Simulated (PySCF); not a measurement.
# C2H10SSi4 (SMILES CC(=S)[SiH]1[SiH2][SiH2][SiH2]1): what the fields show

```xyz
17

C    -2.9535   -0.9232    0.1031
C    -1.4676   -0.9070    0.0606
S    -0.6187   -2.3107    0.0319
Si   -0.5000    0.7067    0.0379
Si    1.0915    0.6072   -1.7188
Si    2.7982    0.2750   -0.1207
Si    1.2470    0.5665    1.6366
H    -3.3470   -1.9373    0.0622
H    -3.2966   -0.4420    1.0203
H    -3.3524   -0.3457   -0.7315
H    -1.5515    1.7419    0.0929
H     0.8653   -0.4128   -2.7464
H     1.1689    1.8571   -2.4896
H     3.4856   -1.0195   -0.1644
H     3.9078    1.2397   -0.1663
H     1.3968    1.7972    2.4290
H     1.1193   -0.4809    2.6533
```

Geometry: GFN2-xTB.

Method: PySCF 2.14.0, PBE0/pcSseg-1, SCF density, gas phase, non-relativistic.

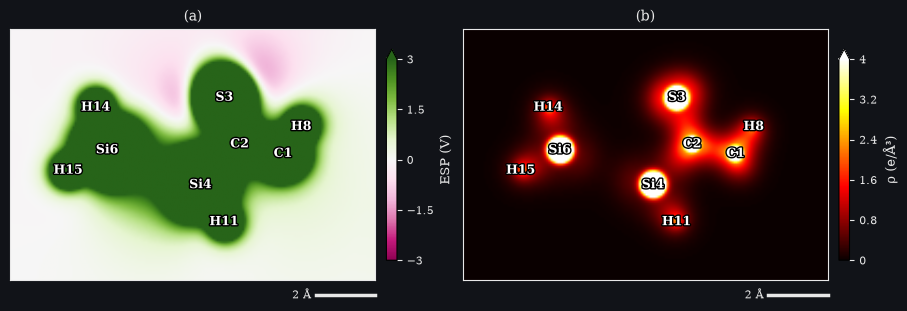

Figure 1. (a) electrostatic potential; (b) electron density on the plane of atoms H14, Si6 and H15.

Read the bonding off the picture.

Answer.
- The plane passes through C, S, Si and H nuclei.
- C–C (1.49 Å): ρ is about 1.7 e/Å³ halfway.
- C–S (1.64 Å): ρ is about 1.6 e/Å³ halfway.
- C–Si (1.88 Å): ρ at the midpoint is about 0.93 e/Å³.
- C–H (1.09 Å): ρ is about 2 e/Å³ halfway.
- Si–H (1.48 Å): ρ at the midpoint is about 0.78 e/Å³.
- In this plane, outside the dense part of the molecule, the potential is most negative (−1.2 V) near S3.

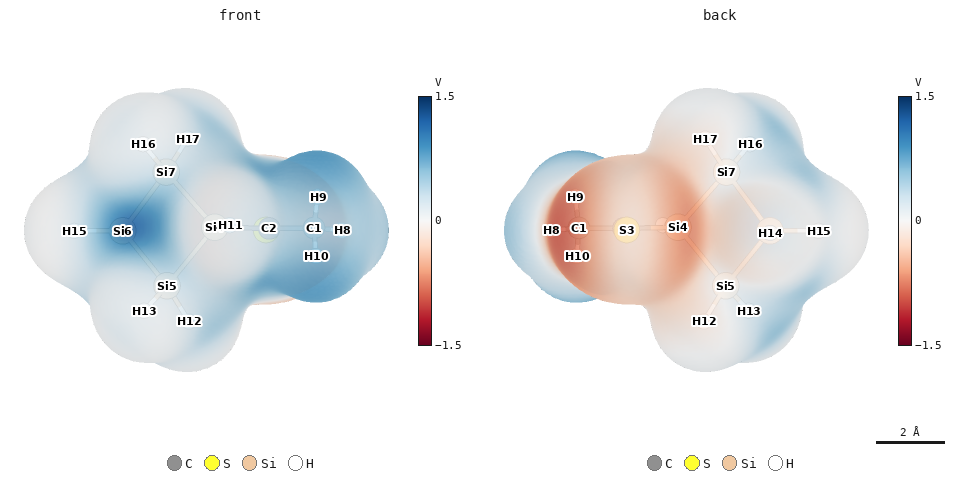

Figure 2. The electrostatic potential painted on the density surface at 0.001 e/bohr³, seen from the front and from behind; red is negative and blue positive.

Which sites attract a positive test charge, and which a negative one?

Answer. A positive charge is drawn to the negative regions and a negative charge to the positive ones. The most negative region (about −0.9 V) lies over S3, the most positive (about +1.1 V) over Si4, Si5, Si6 and Si7.

How polar is the molecule by this calculation?

Answer. Its dipole moment is 1.94 D.

The PBE0/pcSseg-1 NMR shielding run behind this (17 atoms in its input) took 51 s of wall time on one thread of Arm Neoverse V2, with a peak memory of 0.94 GiB. The host was shared, so the time is rough.
